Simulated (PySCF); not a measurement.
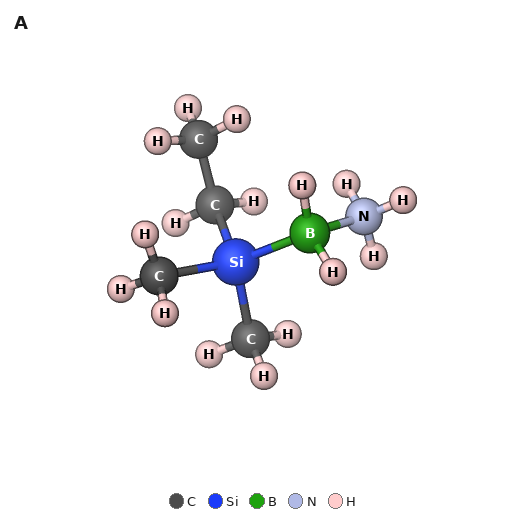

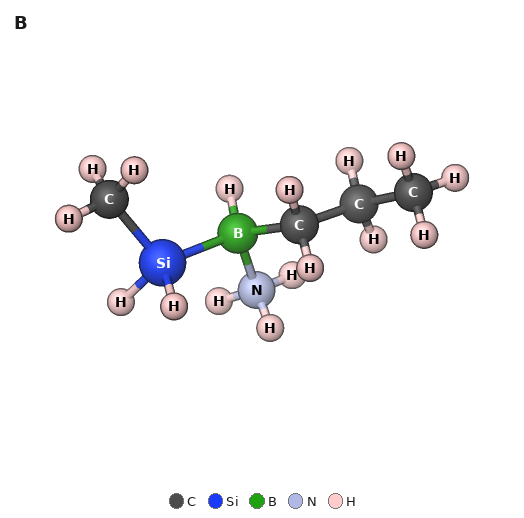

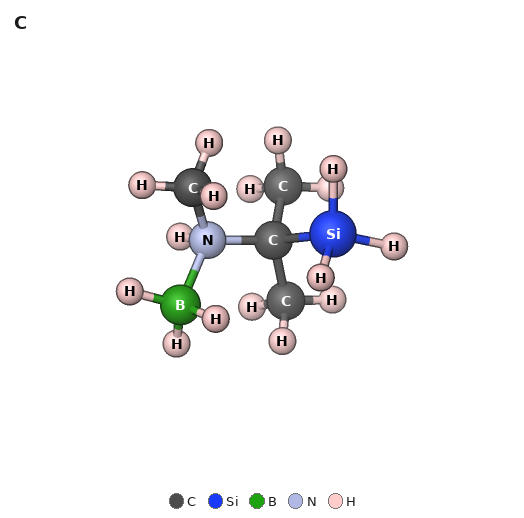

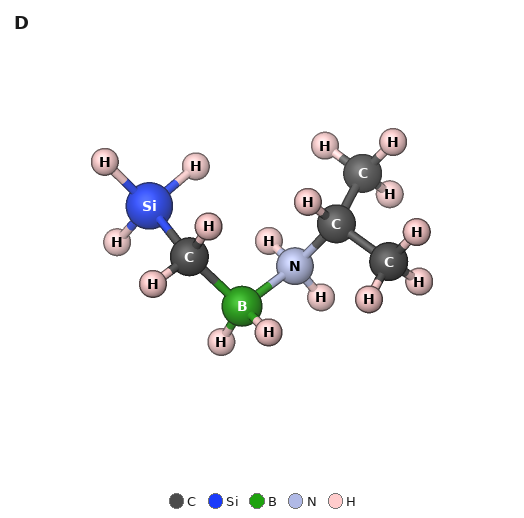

4 stationary structures of one formula. Geometries: GFN2-xTB. Electronic energies: PBE0/pcSseg-1 (PySCF 2.14.0), without zero-point energy. No frequency run is at hand to confirm each as a minimum. Each is one conformer, not always the lowest.

**Which is lowest in energy, and by how much?**

A is lowest; B lies 30.3 kJ/mol above it, D lies 52.7 kJ/mol above it, C lies 149.8 kJ/mol above it. A is `CC[Si](C)(C)[BH2-][NH3+]`, B is `CCC[B@@H-]([NH3+])[SiH2]C`, C is `[BH3-][N@@H+](C)C(C)(C)[SiH3]`, D is `CC(C)[NH2+][BH2-]C[SiH3]`.

The geometry is semi-empirical. Around B, Si such bond lengths and angles can be off by a tenth of an ångström or more and by several degrees, and values that hang on the shape move with them.

Timing: 4 timed runs behind this (PBE0/pcSseg-1 NMR shielding; inputs of 23 atoms) took 68 to 89 s of wall time each, on one thread of Arm Neoverse N1. The hosts were shared, so the times are rough.
